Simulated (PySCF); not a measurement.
# MoCl3 (quartet): changing the method

What do other methods print for MoCl3 (quartet)?

The runs use PySCF 2.14.0; method and basis as typed in the scripts.

3 further runs of the same task are left out: 1 for a known fault of the program, 2 that didn't finish.

## Step 1: The system as given

MoCl3 (quartet): 4 atoms, charge 0, spin multiplicity 4.

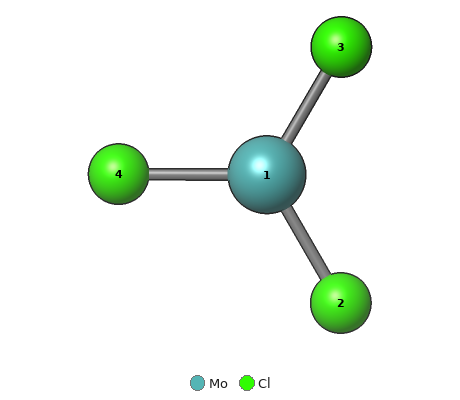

As it starts; molybdenum teal, chlorine green; atoms are numbered from 1 in the order of the file.

Geometry (Å):

```xyz
4

Mo    0.0000    0.0000    0.0000
Cl    2.3223    0.0000    0.0000
Cl   -1.1611    2.0112    0.0000
Cl   -1.1612   -2.0112    0.0000
```

## Step 2: The run that the others are compared with

input.py reads:

```python
from pyscf import gto, scf, mp

mol = gto.M(
    atom='Mo 0 0 0; Cl 2.3223 0 0; Cl -1.1611 2.0112 0; Cl -1.1612 -2.0112 0',
    basis='def2-svp',
    ecp={'Mo': 'def2-svp'},
    charge=0,
    spin=3,
    symmetry=True,
    verbose=4,
)
mf = scf.UHF(mol)
mf = mf.newton()
mf.kernel()
mp.MP2(mf, frozen=15).kernel()
mf.dip_moment()
print('orbital energies (hartree):', [e[max(0, n-3):n+3].round(4) for e, n in zip(mf.mo_energy, mol.nelec)])
```

Command:

```console
> OMP_NUM_THREADS=1 python input.py
```

What it wrote, shortened:

```text
[lines on the frontier levels of each cycle are left out]
PySCF version 2.14.0

[INPUT] verbose = 4
[INPUT] num. atoms = 4
[INPUT] num. electrons = 65
[INPUT] charge = 0
[INPUT] spin (= nelec alpha-beta = 2S) = 3
[INPUT] symmetry True subgroup None
[INPUT] Mole.unit = angstrom
[INPUT] Symbol           X                Y                Z      unit          X                Y                Z       unit  Magmom
[INPUT]  1 Mo     0.000000000000   0.000000000000   0.000000000000 AA    0.000000000000   0.000000000000   0.000000000000 Bohr   0.0
[INPUT]  2 Cl     2.322300000000   0.000000000000   0.000000000000 AA    4.388510979077   0.000000000000   0.000000000000 Bohr   0.0
[INPUT]  3 Cl    -1.161100000000   2.011200000000   0.000000000000 AA   -2.194161003232   3.800617181725   0.000000000000 Bohr   0.0
[INPUT]  4 Cl    -1.161200000000  -2.011200000000   0.000000000000 AA   -2.194349975845  -3.800617181725   0.000000000000 Bohr   0.0

nuclear repulsion = 276.757622506453
point group symmetry = Cs
symmetry origin: [-1.43254584e-16  5.73018335e-17  0.00000000e+00]
symmetry axis x: [ 0.86728065 -0.49781952  0.        ]
symmetry axis y: [0.49781952 0.86728065 0.        ]
symmetry axis z: [0. 0. 1.]
num. orbitals of irrep A' = 60
num. orbitals of irrep A" = 25
number of shells = 35
number of NR pGTOs = 165
number of NR cGTOs = 85
basis = def2-svp
ecp = {'Mo': 'def2-svp'}
Freeze 0 electrons in irreps []
    65 free electrons in irreps A' A"

******** <class 'pyscf.soscf.newton_ah.SecondOrderSymAdaptedUHF'> ********
method = SecondOrderSymAdaptedUHF
initial guess = minao
damping factor = 0
level_shift factor = 0
DIIS = <class 'pyscf.scf.diis.CDIIS'>
diis_start_cycle = 1
diis_space = 8
diis_damp = 0
SCF conv_tol = 1e-09
SCF conv_tol_grad = None
SCF max_cycles = 50
direct_scf = True
direct_scf_tol = 1e-13
number electrons alpha = 34  beta = 31
******** <class 'pyscf.scf.uhf_symm.SymAdaptedUHF'> Newton solver flags ********
SCF tol = 1e-09
conv_tol_grad = None
max. SCF cycles = 50
direct_scf = True
direct_scf_tol = 1e-13
max_cycle_inner = 12
max_stepsize = 0.05
ah_start_tol = 1e+09
ah_level_shift = 0
ah_conv_tol = 1e-12
ah_lindep = 1e-14
ah_start_cycle = 1
ah_max_cycle = 40
ah_grad_trust_region = 2.5
kf_interval = 4
kf_trust_region = 5
canonicalization = True
Set conv_tol_grad to 3.16228e-05

Initial guess E= -1445.66017089824  |g|= 0.479122
macro= 0  E= -1445.75763251603  delta_E= -0.0974616  |g|= 0.0813388  3 KF 9 JK
macro= 1  E= -1445.75962233179  delta_E= -0.00198982  |g|= 0.000219781  3 KF 12 JK
macro= 2  E= -1445.75962233233  delta_E= -5.45924e-10  |g|= 2.40312e-05  1 KF 3 JK
Canonicalize SCF orbitals
macro X = 3  E=-1445.75962233233  |g|= 2.40312e-05  total 8 KF 28 JK
converged SCF energy = -1445.75962233233  <S^2> = 3.79421  2S+1 = 4.0220443

******** <class 'pyscf.mp.ump2.UMP2'> ********
nocc = (np.int64(19), np.int64(16)), nmo = (70, 70)
frozen orbitals 15
E(UMP2) = -1446.41842377461  E_corr = -0.658801442280216
E(SCS-UMP2) = -1446.37519250626  E_corr = -0.615570173926814
E_corr(same-spin) = -0.20191333478013
E_corr(oppo-spin) = -0.456888107500086
Dipole moment(X, Y, Z, Debye):  0.00011,  0.00020,  0.00000
orbital energies (hartree): [array([-0.457 , -0.4338, -0.4338, -0.0241, -0.0241,  0.0585]), array([-0.4823, -0.4789, -0.4686,  0.0221,  0.0453,  0.0453])]
```

Run time: 5.4 s. Hardware: 1 thread of Arm Neoverse N1, shared host; peak memory 0.21 GiB.

Base result: E(SCF) = -1445.759622 Eh, 3 macro-iterations, E(MP2) − E(SCF) = -0.65880 Eh, ⟨S²⟩ = 3.794, μ = 0.00 D (of the SCF density).

No search for the lowest state was made; open d or f shells can end in a higher solution. The quartet is typed in the script; nothing here shows that it is the ground state.

## Step 3: SCF alone

Edit 1 changes step after the SCF: mp2 → none.

input.py: that of step 2 with these lines changed.

```diff
@@ -1,2 +1,2 @@
-from pyscf import gto, scf, mp
+from pyscf import gto, scf
 
@@ -14,3 +14,2 @@
 mf.kernel()
-mp.MP2(mf, frozen=15).kernel()
 mf.dip_moment()
```

Command:

```console
> OMP_NUM_THREADS=1 python input.py
```

What it wrote:

```text
[lines on the frontier levels of each cycle are left out]
PySCF version 2.14.0

[INPUT] verbose = 4
[INPUT] num. atoms = 4
[INPUT] num. electrons = 65
[INPUT] charge = 0
[INPUT] spin (= nelec alpha-beta = 2S) = 3
[INPUT] symmetry True subgroup None
[INPUT] Mole.unit = angstrom
[INPUT] Symbol           X                Y                Z      unit          X                Y                Z       unit  Magmom
[INPUT]  1 Mo     0.000000000000   0.000000000000   0.000000000000 AA    0.000000000000   0.000000000000   0.000000000000 Bohr   0.0
[INPUT]  2 Cl     2.322300000000   0.000000000000   0.000000000000 AA    4.388510979077   0.000000000000   0.000000000000 Bohr   0.0
[INPUT]  3 Cl    -1.161100000000   2.011200000000   0.000000000000 AA   -2.194161003232   3.800617181725   0.000000000000 Bohr   0.0
[INPUT]  4 Cl    -1.161200000000  -2.011200000000   0.000000000000 AA   -2.194349975845  -3.800617181725   0.000000000000 Bohr   0.0

nuclear repulsion = 276.757622506453
point group symmetry = Cs
symmetry origin: [-1.43254584e-16  5.73018335e-17  0.00000000e+00]
symmetry axis x: [ 0.86728065 -0.49781952  0.        ]
symmetry axis y: [0.49781952 0.86728065 0.        ]
symmetry axis z: [0. 0. 1.]
num. orbitals of irrep A' = 60
num. orbitals of irrep A" = 25
number of shells = 35
number of NR pGTOs = 165
number of NR cGTOs = 85
basis = def2-svp
ecp = {'Mo': 'def2-svp'}
Freeze 0 electrons in irreps []
    65 free electrons in irreps A' A"

******** <class 'pyscf.soscf.newton_ah.SecondOrderSymAdaptedUHF'> ********
method = SecondOrderSymAdaptedUHF
initial guess = minao
damping factor = 0
level_shift factor = 0
DIIS = <class 'pyscf.scf.diis.CDIIS'>
diis_start_cycle = 1
diis_space = 8
diis_damp = 0
SCF conv_tol = 1e-09
SCF conv_tol_grad = None
SCF max_cycles = 50
direct_scf = True
direct_scf_tol = 1e-13
number electrons alpha = 34  beta = 31
******** <class 'pyscf.scf.uhf_symm.SymAdaptedUHF'> Newton solver flags ********
SCF tol = 1e-09
conv_tol_grad = None
max. SCF cycles = 50
direct_scf = True
direct_scf_tol = 1e-13
max_cycle_inner = 12
max_stepsize = 0.05
ah_start_tol = 1e+09
ah_level_shift = 0
ah_conv_tol = 1e-12
ah_lindep = 1e-14
ah_start_cycle = 1
ah_max_cycle = 40
ah_grad_trust_region = 2.5
kf_interval = 4
kf_trust_region = 5
canonicalization = True
Set conv_tol_grad to 3.16228e-05

Initial guess E= -1445.66017089824  |g|= 0.479122
macro= 0  E= -1445.75763251603  delta_E= -0.0974616  |g|= 0.0813388  3 KF 9 JK
macro= 1  E= -1445.75962233179  delta_E= -0.00198982  |g|= 0.000219781  3 KF 12 JK
macro= 2  E= -1445.75962233233  delta_E= -5.45924e-10  |g|= 2.40312e-05  1 KF 3 JK
Canonicalize SCF orbitals
macro X = 3  E=-1445.75962233233  |g|= 2.40312e-05  total 8 KF 28 JK
converged SCF energy = -1445.75962233233  <S^2> = 3.79421  2S+1 = 4.0220443
Dipole moment(X, Y, Z, Debye):  0.00011,  0.00020,  0.00000
orbital energies (hartree): [array([-0.457 , -0.4338, -0.4338, -0.0241, -0.0241,  0.0585]), array([-0.4823, -0.4789, -0.4686,  0.0221,  0.0453,  0.0453])]
```

Wall time 4 s (1 thread of Arm Neoverse N1, shared host).

This run: E(SCF) = -1445.759622 Eh (no change), 3 macro-iterations, ⟨S²⟩ = 3.794, μ = 0.00 D.

## Step 4: Frozen orbitals none

Edit 2 changes frozen orbitals: 15 → none.

input.py: that of step 2 with these lines changed.

```diff
@@ -14,3 +14,3 @@
 mf.kernel()
-mp.MP2(mf, frozen=15).kernel()
+mp.MP2(mf).kernel()
 mf.dip_moment()
```

Command:

```console
> OMP_NUM_THREADS=1 python input.py
```

What it wrote:

```text
[lines on the frontier levels of each cycle are left out]
PySCF version 2.14.0

[INPUT] verbose = 4
[INPUT] num. atoms = 4
[INPUT] num. electrons = 65
[INPUT] charge = 0
[INPUT] spin (= nelec alpha-beta = 2S) = 3
[INPUT] symmetry True subgroup None
[INPUT] Mole.unit = angstrom
[INPUT] Symbol           X                Y                Z      unit          X                Y                Z       unit  Magmom
[INPUT]  1 Mo     0.000000000000   0.000000000000   0.000000000000 AA    0.000000000000   0.000000000000   0.000000000000 Bohr   0.0
[INPUT]  2 Cl     2.322300000000   0.000000000000   0.000000000000 AA    4.388510979077   0.000000000000   0.000000000000 Bohr   0.0
[INPUT]  3 Cl    -1.161100000000   2.011200000000   0.000000000000 AA   -2.194161003232   3.800617181725   0.000000000000 Bohr   0.0
[INPUT]  4 Cl    -1.161200000000  -2.011200000000   0.000000000000 AA   -2.194349975845  -3.800617181725   0.000000000000 Bohr   0.0

nuclear repulsion = 276.757622506453
point group symmetry = Cs
symmetry origin: [-1.43254584e-16  5.73018335e-17  0.00000000e+00]
symmetry axis x: [ 0.86728065 -0.49781952  0.        ]
symmetry axis y: [0.49781952 0.86728065 0.        ]
symmetry axis z: [0. 0. 1.]
num. orbitals of irrep A' = 60
num. orbitals of irrep A" = 25
number of shells = 35
number of NR pGTOs = 165
number of NR cGTOs = 85
basis = def2-svp
ecp = {'Mo': 'def2-svp'}
Freeze 0 electrons in irreps []
    65 free electrons in irreps A' A"

******** <class 'pyscf.soscf.newton_ah.SecondOrderSymAdaptedUHF'> ********
method = SecondOrderSymAdaptedUHF
initial guess = minao
damping factor = 0
level_shift factor = 0
DIIS = <class 'pyscf.scf.diis.CDIIS'>
diis_start_cycle = 1
diis_space = 8
diis_damp = 0
SCF conv_tol = 1e-09
SCF conv_tol_grad = None
SCF max_cycles = 50
direct_scf = True
direct_scf_tol = 1e-13
number electrons alpha = 34  beta = 31
******** <class 'pyscf.scf.uhf_symm.SymAdaptedUHF'> Newton solver flags ********
SCF tol = 1e-09
conv_tol_grad = None
max. SCF cycles = 50
direct_scf = True
direct_scf_tol = 1e-13
max_cycle_inner = 12
max_stepsize = 0.05
ah_start_tol = 1e+09
ah_level_shift = 0
ah_conv_tol = 1e-12
ah_lindep = 1e-14
ah_start_cycle = 1
ah_max_cycle = 40
ah_grad_trust_region = 2.5
kf_interval = 4
kf_trust_region = 5
canonicalization = True
Set conv_tol_grad to 3.16228e-05

Initial guess E= -1445.66017089824  |g|= 0.479122
macro= 0  E= -1445.75763251603  delta_E= -0.0974616  |g|= 0.0813388  3 KF 9 JK
macro= 1  E= -1445.75962233179  delta_E= -0.00198982  |g|= 0.000219781  3 KF 12 JK
macro= 2  E= -1445.75962233233  delta_E= -5.45924e-10  |g|= 2.40312e-05  1 KF 3 JK
Canonicalize SCF orbitals
macro X = 3  E=-1445.75962233233  |g|= 2.40312e-05  total 8 KF 28 JK
converged SCF energy = -1445.75962233233  <S^2> = 3.79421  2S+1 = 4.0220443

******** <class 'pyscf.mp.ump2.UMP2'> ********
nocc = (np.int64(34), np.int64(31)), nmo = (85, 85)
E(UMP2) = -1446.44551047515  E_corr = -0.685888142821162
E(SCS-UMP2) = -1446.40019230029  E_corr = -0.640569967962549
E_corr(same-spin) = -0.210572080872514
E_corr(oppo-spin) = -0.475316061948648
Dipole moment(X, Y, Z, Debye):  0.00011,  0.00020,  0.00000
orbital energies (hartree): [array([-0.457 , -0.4338, -0.4338, -0.0241, -0.0241,  0.0585]), array([-0.4823, -0.4789, -0.4686,  0.0221,  0.0453,  0.0453])]
```

Run time: 6.4 s. Hardware: 1 thread of Arm Neoverse N1, shared host.

Outcome: E(SCF) = -1445.759622 Eh (no change), 3 macro-iterations, E(MP2) − E(SCF) = -0.68589 Eh, ⟨S²⟩ = 3.794, μ = 0.00 D (of the SCF density).

## Step 5: All runs together

```tsv
run	E(SCF) (hartree)	from base (eV)	cycles	gap, α spin (eV)	SCF dipole (D)	after the SCF
base	-1445.759622	0	3 macro	11.15	0.00	MP2 correlation -17.927 eV, core frozen
SCF alone	-1445.759622	0.0000	3 macro	11.15	0.00	n/a
frozen orbitals none	-1445.759622	0.0000	3 macro	11.15	0.00	MP2 correlation -18.664 eV
```

Wall time on 1 thread of Arm Neoverse N1, shared host, start-up included: base 5.4 s; SCF alone 4 s; frozen orbitals none 6.4 s.

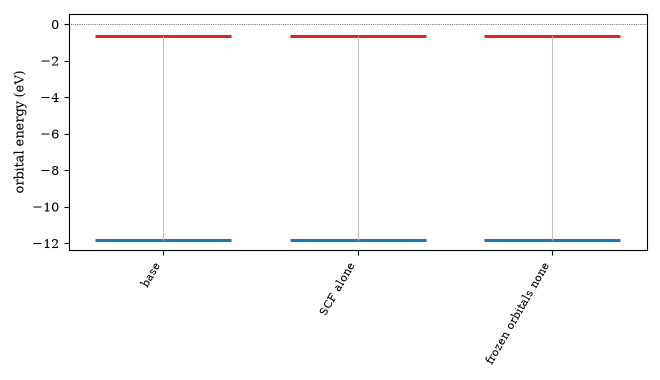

Frontier levels by run: filled blue, empty red. Open-shell runs show the α spin alone.

**Reading.** Total energies from different bases, Hamiltonians or methods carry different errors, so properties are taken as differences within one set-up.
